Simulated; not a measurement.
# CmAs: geometry relaxation (part 2 of 2)

The same run, continued: CmAs (P4/nmm, 4 atoms in the cell); DFT PBE+U, scalar-relativistic, plane waves, PAW, Ueff = 4 eV on Cm f, spin-polarised; cutoff 420 eV, 6×6×8 k-mesh, Gaussian smearing of 0.05 eV, collinear spins. The structure was built on a prototype by a generator; it need not be a known phase. It belongs to a series of runs on one base structure; here: volume × 1.040.

Geometry of the input (Å; fractional positions):
```
5.3269  0.0000  0.0000
0.0000  5.3269  0.0000
0.0000  0.0000  3.6221
Cm 0.5000  0.0000  0.3782
Cm 0.0000  0.5000  0.6218
As 0.0000  0.0000  0.0000
As 0.5000  0.5000  0.0000
```

### Output, continued
```
SCF iter   1: F=—  HF=-42104.091389 eV  |F-HF|=—  |Δ(HF+E_count)|=         —  Δρ=1.72e-6 (↑1.72e-6 ↓1.25e-6)  dr2=5.48e-10  dr2_m=1.51e-9  M=14.157 μB ∫|m|=14.813 μB  β_m=0.30  ethr=3.14e-8  ⟨swp⟩=3.5  Hψ=30007  notcnv=0
eigensolver tolerance schedule: the retry pair's looser diagonalisation over-reported the residual by 37868.96 of it (diagonalisation noise at 0.62 of the residual, at the tolerance the schedule requests for it); recorded, not acted on — ethr = c·dr2/N_el stays at c = 1.0e-1
preconditioner: auto → Kerker (q_TF=auto, 2.534 Å⁻¹)  [metal: Δε(μ)=0.047 eV  Ē_g=12.415 eV  σ=0.050 eV  W_gap=0.44  n_scr=30 (ndim 8)  ℏωp=23.7 eV  f_vac=0.000  D(μ)=1.23/eV (n_scr^D=4)]
spin=Collinear: Kerker preconditioning applied to the charge; magnetization (m = ρ↑ − ρ↓) channel mixes plain (no charge-response kernel on spin).
SCF iter   2: F=—  HF=-42104.091389 eV  |F-HF|=—  |Δ(HF+E_count)|=   1.76e-8  Δρ=1.19e-6 (↑1.19e-6 ↓9.20e-7)  dr2=3.52e-10  dr2_m=7.38e-10  M=14.157 μB ∫|m|=14.813 μB  β_m=0.65  ethr=1.00e-12  ⟨swp⟩=3.5  Hψ=10691  notcnv=0
SCF iter   3: F=—  HF=-42104.091389 eV  |F-HF|=—  |Δ(HF+E_count)|=   3.82e-9  Δρ=7.34e-7 (↑7.34e-7 ↓2.24e-7)  dr2=5.69e-10  dr2_m=1.08e-10  M=14.157 μB ∫|m|=14.813 μB  β_m=0.52  ethr=1.00e-12  ⟨swp⟩=2.0  Hψ=8207  notcnv=0
SCF iter   4: F=—  HF=-42104.091389 eV  |F-HF|=—  |Δ(HF+E_count)|=  1.02e-10  Δρ=4.05e-7 (↑4.05e-7 ↓1.23e-7)  dr2=1.98e-10  dr2_m=2.68e-11  M=14.157 μB ∫|m|=14.813 μB  β_m=0.75  ethr=1.00e-12  ⟨swp⟩=1.5  Hψ=5600  notcnv=0
SCF iter   5: F=—  HF=-42104.091389 eV  |F-HF|=—  |Δ(HF+E_count)|=  7.28e-11  Δρ=7.70e-8 (↑7.70e-8 ↓4.09e-8)  dr2=1.14e-11  dr2_m=8.66e-13  M=14.157 μB ∫|m|=14.813 μB  β_m=0.88  ethr=1.00e-12  ⟨swp⟩=1.5  Hψ=5600  notcnv=0
SCF iter   6: F=—  HF=-42104.091389 eV  |F-HF|=—  |Δ(HF+E_count)|=    0.00e0  Δρ=3.27e-8 (↑3.27e-8 ↓1.13e-8)  dr2=1.52e-12  dr2_m=1.54e-13  M=14.157 μB ∫|m|=14.813 μB  β_m=0.94  ethr=1.00e-12  ⟨swp⟩=1.0  Hψ=4900  notcnv=0
SCF iter   7: F=—  HF=-42104.091389 eV  |F-HF|=—  |Δ(HF+E_count)|=  1.46e-11  Δρ=2.61e-8 (↑2.61e-8 ↓7.54e-9)  dr2=7.54e-13  dr2_m=1.21e-13  M=14.157 μB ∫|m|=14.813 μB  β_m=0.94  ethr=1.00e-12  ⟨swp⟩=3.0  Hψ=16119  notcnv=0
Mixer restart at iter 7: flushing history
SCF iter   8: F=—  HF=-42104.091389 eV  |F-HF|=—  |Δ(HF+E_count)|=         —  Δρ=2.52e-8 (↑2.52e-8 ↓7.27e-9)  dr2=7.03e-13  dr2_m=1.13e-13  M=14.157 μB ∫|m|=14.813 μB  β_m=0.94  ethr=1.00e-12  ⟨swp⟩=1.0  Hψ=4900  notcnv=0
SCF iter   9: F=-42104.091389 eV  HF=-42104.091389 eV  |F-HF|=4.37e-11  |Δ(HF+E_count)|=   3.95e-9  Δρ=6.63e-8 (↑9.40e-9 ↓6.63e-8)  dr2=3.17e-12  dr2_m=1.25e-12  M=14.157 μB ∫|m|=14.813 μB  ethr=1.00e-12  ⟨swp⟩=4.2  Hψ=13942  notcnv=0
SCF 4 converged in 9 iterations: F = -42104.091389 eV  dr2 = 3.17e-12
relax step   4: F+E_penalty+E_count = -42104.09138938 eV  Δ(F+E_penalty+E_count) = -8.833e-6 eV  max|allowed force component| = 4.984e-4 eV/Å  Δτ_max = 0.0000 Å  P = -1.908 GPa  Ω = 102.781 Å³  fix = [volume]  reactions: volume -1.908 GPa  stress off target by 2.21e-2 GPa on what of the cell is left free  SCF on the basis re-selected at this cell (its energy is not comparable with the rows above)  (9 SCF iters)
```

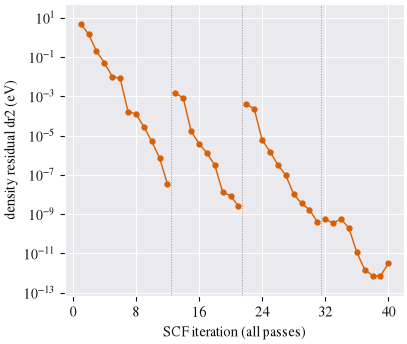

Convergence of the self-consistent field: density residual dr2 against the SCF iteration. The dotted lines part the SCF passes of the relaxation: geometry steps, rejected trials and re-solves on a re-selected basis. The passes take 12, 9, 10 and 9 iterations.

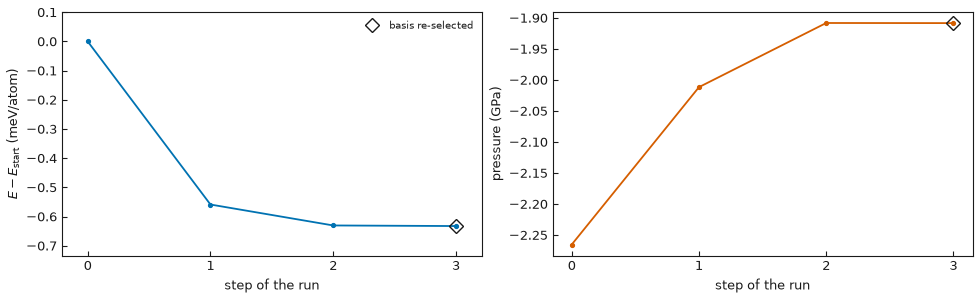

Progress of the relaxation, step by step (the first geometry is step 0 here and step 1 in the log).

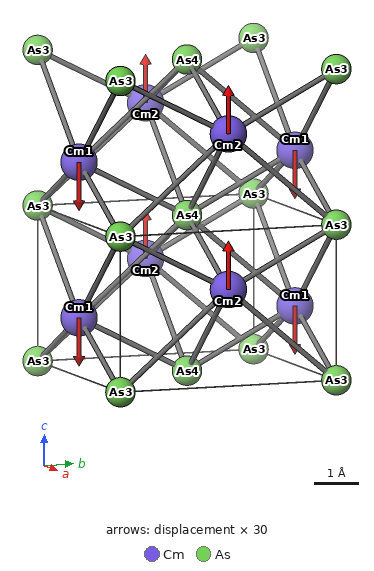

The starting structure with the displacements as red arrows, magnified 30 times (ball-and-stick view of the cell of the calculation, repeated 1 × 1 × 2, seen slightly off an axis). Over 2 geometry steps the energy falls by 0.6 meV per atom. Largest force component: 0.062 eV/Å at the start, 0.0005 eV/Å at the end. The pressure goes from −2.27 to −1.91 GPa. The largest moves relative to the cell, 0.038 Å, are those of Cm1 and Cm2. As stays in place. The drawn cell changes at constant volume: a = b 5.327 → 5.323 Å (−0.1 %), c 3.622 → 3.627 Å (+0.1 %). Among the contacts that change: Cm1–As3 3.488 → 3.513 Å. The space group stays P4/nmm (No. 129). A last SCF at the same geometry on a re-selected plane-wave basis shifts the energy by next to nothing (0.0 meV per atom). (Atoms are counted from 1 in the order of the input.)

```
basis re-selected at this cell: Δ(F+E_penalty+E_count) = -8.833e-6 eV, ΔP = -0.000 GPa vs the last step (what re-selecting the basis moved, of the pressure what is left beyond the Pulay correction that the steps carried, after the strain that the cell walked since its last selection, with what the two solves' SCF thresholds leave and, on support functions, any second-order correction that the steps lacked; it is no measure of the basis error at this ecutwfc). This SCF's stress stands 2.21e-2 GPa from its target on what of the cell is left free (relax.cell.stress_tol is 1.00e-1 GPa) and its largest allowed force component is 4.98e-4 eV/Å (relax.f_tol is 1.00e-2 eV/Å): within both
SCF converged after 9 iterations
Magnetization: 14.1571 μB (40.0786 up, 25.9214 down)
Absolute magnetization: 14.8071 μB (∫|ρ↑−ρ↓|, with the PAW one-centre terms)
Spin contamination: 0.1428 ħ² per cell (⟨S²⟩ above its minimum at these occupations)
Per-site moments (μB) at R_I (Å): [(6.888030402196616, 1.2280315365313155), (6.888030402196614, 1.2280315365313152), (-0.14438952297924695, 1.2280315365313152), (-0.14438952297924673, 1.2280315365313152)]
Free energy (F): -42104.091389 eV
Harris-Foulkes:  -42104.091389 eV  (|F-HF|=4.37e-11)
Internal energy: -42104.089856 eV  (E = F + TS)
E sigma→0 (E₀):  -42104.090623 eV
Entropy (-TS):   -0.001533 eV (-0.383 meV/atom)
Fermi energy:    13.606461 eV
--- Per-component energies (eV) ---
  E_band       = -400.930654
  E_kinetic    = 917.645947
  E_local      = -6695.179613  (includes V_loc(G=0)·N_el)
  E_nonlocal   = 220.778675
  E_hartree    = 3108.454807
  E_xc         = -511.062392
  E_vxc        = -543.741113  (∫ρ·V_xc dr)
  E_hubbard    = 0.443433  (on-site DFT+U / exact-exchange correction)
  E_vhub       = -27.434777  (the Hubbard potential's part of the band-sum identity)
  E_paw        = -31481.353461  (= ΣΔE_a)
  E_vpaw       = -489.909483  (= ΣTr[D̂ρ^β])
  E_aug_tail   = 0.000020  (compensation charges beyond the density's cutoff)
  E_ewald      = -7663.817273
  E_smearing   = -0.001533  (= −TS)
  E_closure    = 0.000000  (closes the sum)
  Σ components = -42104.091389   (vs F -42104.091389, Δ=0.00e0)
--- Specified on-site occupations, and those of the state reported ---
  electrons in the specified blocks: 14.1631 specified, 14.1608 found
  site 0 (l=f) ↓: largest change of an orbital's occupation 0.0019; electrons 0.0989 specified, 0.0967 found; spectral distance 0.0021
  site 1 (l=f) ↓: largest change of an orbital's occupation 0.0019; electrons 0.0989 specified, 0.0967 found; spectral distance 0.0021
  site 0 (l=f) ↑: largest change of an orbital's occupation 0.0003; electrons 6.9827 specified, 6.9837 found; spectral distance 0.0005
  site 1 (l=f) ↑: largest change of an orbital's occupation 0.0003; electrons 6.9827 specified, 6.9837 found; spectral distance 0.0005
--- Forces (eV/Å), atoms counted from 1 ---
  atom   1  Cm     0.00000000     0.00000000    -0.00049843
  atom   2  Cm     0.00000000     0.00000000     0.00049843
  atom   3  As     0.00000000     0.00000000     0.00000000
  atom   4  As     0.00000000     0.00000000     0.00000000
  max |Σ_I F_I| component: 0.00e0 eV/Å
--- Stress (GPa, compression-positive) ---
       -1.897319      -0.000000       0.000000
       -0.000000      -1.897319       0.000000
        0.000000       0.000000      -1.930507
  P = ⅓ Tr σ = -1.9084 GPa (-19.084 kbar)
--- Band table (eV; the first three rows and the last of 100) ---
  k-point 0 ↑: bands = ["-38.8776", "-38.8666", "-21.2738", "-21.2722", "-21.2674", "-21.2674", "-21.2666", "-21.2666", "-21.2438", "-21.2425", "-21.2359", "-21.2314", "-8.8951", "-8.8951", "-8.6487", "-8.6487", "-8.5617", "-8.5503", "2.1408", "3.3828", "7.8367", "7.8367", "7.8486", "7.8486", "7.9454", "7.9454", "7.9860", "7.9994", "7.9994", "8.0068", "8.0276", "8.0391", "8.0405", "8.0573", "11.0577", "11.0577", "11.4172", "12.6817", "12.8035", "13.7754", "13.7754", "14.2904", "14.3690", "15.2268", "16.7108", "16.7108", "16.8219", "16.8219", "16.9374"]
  k-point 1 ↑: bands = ["-38.8755", "-38.8648", "-21.2732", "-21.2716", "-21.2676", "-21.2676", "-21.2668", "-21.2668", "-21.2439", "-21.2425", "-21.2359", "-21.2314", "-8.8817", "-8.8817", "-8.6495", "-8.6436", "-8.6436", "-8.6180", "2.3071", "3.4776", "7.8482", "7.8482", "7.8854", "7.8854", "7.9517", "7.9517", "7.9860", "7.9896", "8.0003", "8.0003", "8.0004", "8.0126", "8.0235", "8.0333", "10.8562", "10.8562", "11.4317", "12.8331", "13.1315", "13.2318", "13.5326", "13.5326", "13.5693", "16.5000", "16.5000", "16.6427", "17.4123", "17.4123", "17.4332"]
  k-point 2 ↑: bands = ["-38.8704", "-38.8603", "-21.2718", "-21.2701", "-21.2681", "-21.2681", "-21.2673", "-21.2673", "-21.2440", "-21.2425", "-21.2358", "-21.2314", "-8.8485", "-8.8485", "-8.8448", "-8.7871", "-8.6321", "-8.6321", "2.7435", "3.7284", "7.8957", "7.8957", "7.9009", "7.9291", "7.9402", "7.9604", "7.9604", "7.9703", "7.9703", "7.9995", "8.0039", "8.0039", "8.0109", "8.0736", "10.3106", "10.4018", "10.4018", "11.6115", "12.9829", "12.9829", "13.2527", "14.1622", "14.8711", "16.6669", "16.6669", "17.8240", "17.8636", "18.0713", "18.2365"]
  k-point 49 ↓: bands = ["-35.0098", "-35.0098", "-21.2930", "-21.2930", "-21.2910", "-21.2910", "-21.2905", "-21.2905", "-21.2641", "-21.2641", "-21.2541", "-21.2541", "-6.3127", "-6.3127", "-6.0902", "-6.0902", "-5.8199", "-5.8199", "3.7163", "3.7163", "10.8096", "10.8096", "10.9027", "10.9027", "13.1614", "13.1614", "13.5909", "13.5909", "15.5159", "15.5159", "15.7677", "15.7677", "15.7955", "15.7955", "16.0569", "16.0569", "16.0630", "16.0630", "16.0769", "16.0769", "16.1396", "16.1396", "16.6108", "16.6108", "16.8186", "16.8186", "17.9370", "17.9370", "20.5234"]
Occupation matrices written to [file]
--- Relaxed structure (3 steps of the walk, 3 accepted, 1 SCFs on fresh bases) ---
  F+E_penalty+E_count = -42104.09138938 eV   max|allowed force component| = 4.984e-4 eV/Å   (the final SCF, on the basis selected at the relaxed cell)
  cell:  # Å, volume = 102.7807 Å³
    - [5.3230638335181, 5.475413460836538e-35, 0.0]
    - [5.475413460836538e-35, 5.3230638335181, 0.0]
    - [0.0, 0.0, 3.627340163513859]
  atoms:
    - { symbol: Cm, position: [0.5, -8.826873479634359e-38, 0.3677104661756781] }
    - { symbol: Cm, position: [4.236899270224476e-37, 0.5, 0.6322895338243221] }
    - { symbol: As, position: [-4.236899270224481e-37, -1.765374695926867e-38, 1.1973080528472603e-19] }
    - { symbol: As, position: [0.5, 0.5, 1.1973080528472606e-19] }
--- Löwdin populations: 4 sites ---
  site symbol       q [e]    m [muB]
     0     Cm     17.7194     7.2969
     1     Cm     17.7194     7.2969
     2     As     15.2409    -0.2235
     3     As     15.2409    -0.2235
  spilling = 0.001205 (of n_electrons = 66.000000)
```

### File populations.tsv
```
# site	symbol	l	j	q_up	q_dn
# orbitals = lowdin
# n_electrons = 66.000000
# spilling = 0.001205
# projection_atom_Cm: [Xe 4f14 5d10] 5f7 6s2 6p6 6d1 7s2
# projection_atom_As: [Ar] 3d10 4s2 4p3
0	Cm	0_6S	-	0.980656	0.982855
0	Cm	0_7S	-	0.286247	0.231153
0	Cm	1_6P	-	2.982373	2.975591
0	Cm	2_6D	-	1.274032	0.921891
0	Cm	3_5F	-	6.984835	0.099724
1	Cm	0_6S	-	0.980656	0.982855
1	Cm	0_7S	-	0.286247	0.231153
1	Cm	1_6P	-	2.982373	2.975591
1	Cm	2_6D	-	1.274032	0.921891
1	Cm	3_5F	-	6.984835	0.099724
2	As	0_4S	-	0.789766	0.793841
2	As	1_4P	-	1.720014	1.939606
2	As	2_3D	-	4.998926	4.998723
3	As	0_4S	-	0.789766	0.793841
3	As	1_4P	-	1.720014	1.939606
3	As	2_3D	-	4.998926	4.998723
```

### Trajectory as extended XYZ (Å, eV, eV/Å), 4 frames, from step=1 to step=4
```
4
Lattice="5.3269 0.0000 0.0000 0.0000 5.3269 0.0000 0.0000 0.0000 3.6221" Properties=species:S:1:pos:R:3:forces:R:3 step=1 energy=-42104.08886 pressure_GPa=-2.27
Cm    2.6634    0.0000    1.3701    0.0000   0.0000  -0.0625
Cm    0.0000    2.6634    2.2521    0.0000   0.0000   0.0625
As    0.0000    0.0000    0.0000    0.0000   0.0000   0.0000
As    2.6634    2.6634    0.0000    0.0000   0.0000   0.0000
4
Lattice="5.3208 0.0000 0.0000 0.0000 5.3208 0.0000 0.0000 0.0000 3.6305" Properties=species:S:1:pos:R:3:forces:R:3 step=2 energy=-42104.09109 pressure_GPa=-2.01
Cm    2.6604    0.0000    1.3481    0.0000   0.0000  -0.0195
Cm    0.0000    2.6604    2.2824    0.0000   0.0000   0.0195
As    0.0000    0.0000    0.0000    0.0000   0.0000   0.0000
As    2.6604    2.6604    0.0000    0.0000   0.0000   0.0000
4
Lattice="5.3231 0.0000 0.0000 0.0000 5.3231 0.0000 0.0000 0.0000 3.6273" Properties=species:S:1:pos:R:3:forces:R:3 step=3 energy=-42104.09138 pressure_GPa=-1.91
Cm    2.6615    0.0000    1.3338    0.0000   0.0000  -0.0005
Cm    0.0000    2.6615    2.2935    0.0000   0.0000   0.0005
As    0.0000    0.0000    0.0000    0.0000   0.0000   0.0000
As    2.6615    2.6615    0.0000    0.0000   0.0000   0.0000
4
Lattice="5.3231 0.0000 0.0000 0.0000 5.3231 0.0000 0.0000 0.0000 3.6273" Properties=species:S:1:pos:R:3:forces:R:3 step=4 energy=-42104.09139 pressure_GPa=-1.91
Cm    2.6615    0.0000    1.3338    0.0000   0.0000  -0.0005
Cm    0.0000    2.6615    2.2935    0.0000   0.0000   0.0005
As    0.0000    0.0000    0.0000    0.0000   0.0000   0.0000
As    2.6615    2.6615    0.0000    0.0000   0.0000   0.0000
```

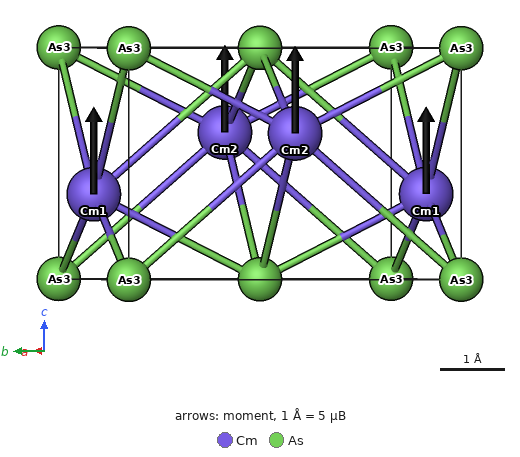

Magnetic moments of the sites as black arrows (ball-and-stick view of the cell of the calculation, seen at an oblique angle; atoms are numbered from 1 in the order of the input); small moments hardly show. The run is collinear, so the axis drawn is arbitrary. Site moments: Cm1, Cm2 (6.89 μB); As3, As4 (−0.14 μB). They are counted near the atoms and needn't add up to the moment of the cell.

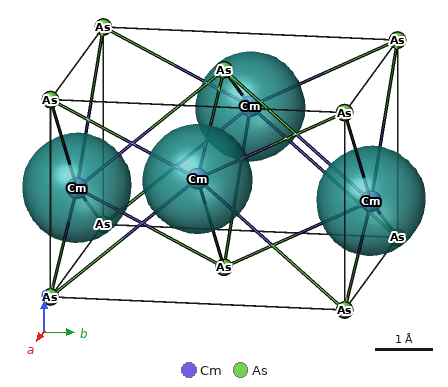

Isosurface of the spin density (up minus down) at +0.3 e/Å³ (teal), seen slightly off an axis. Sticks mark near contacts. The outline is the cell set on symmetry axes. The cell of the calculation (4 atoms) carries 14.2 μB net. The fields are those of the smooth PAW valence density.

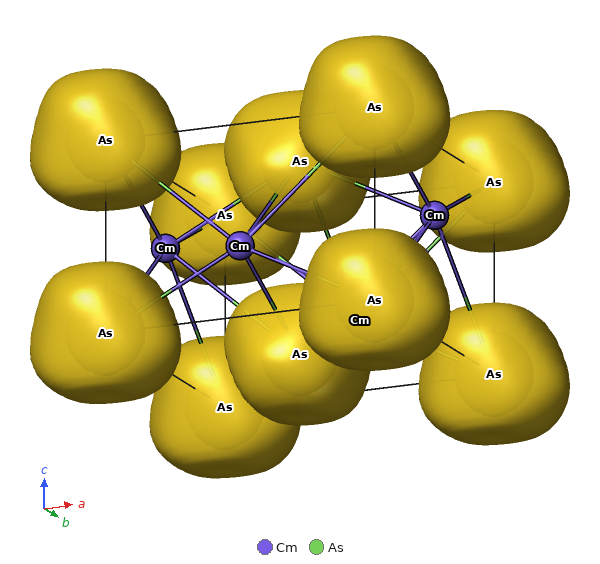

Isosurface of the electron localisation function at 0.6 (yellow), seen at an oblique angle. Core shells and regions of very low density are left out. Sticks mark near contacts. The outline is the cell set on symmetry axes. Values along some short contacts: Cm–As (2.98 Å): the ELF peaks at about 0.70 in the valence shell of As, 1.0 Å from its nucleus, and drops to about 0.20 between the two atoms (a polar contact without a shared pair, in a metal).

A run of the PBE+U fixed-volume relaxation behind this (4 atoms in its input) needed 1.7 min on 2 threads of Arm Neoverse V1, with a peak memory of 0.81 GiB. Launch command: `dft run input.yaml --threads 2 --pin off --max-ram 3072MiB --backend cpu --events-out ev --progress --plain --runs-dir out`. The host was shared with other jobs. The program was a development build.
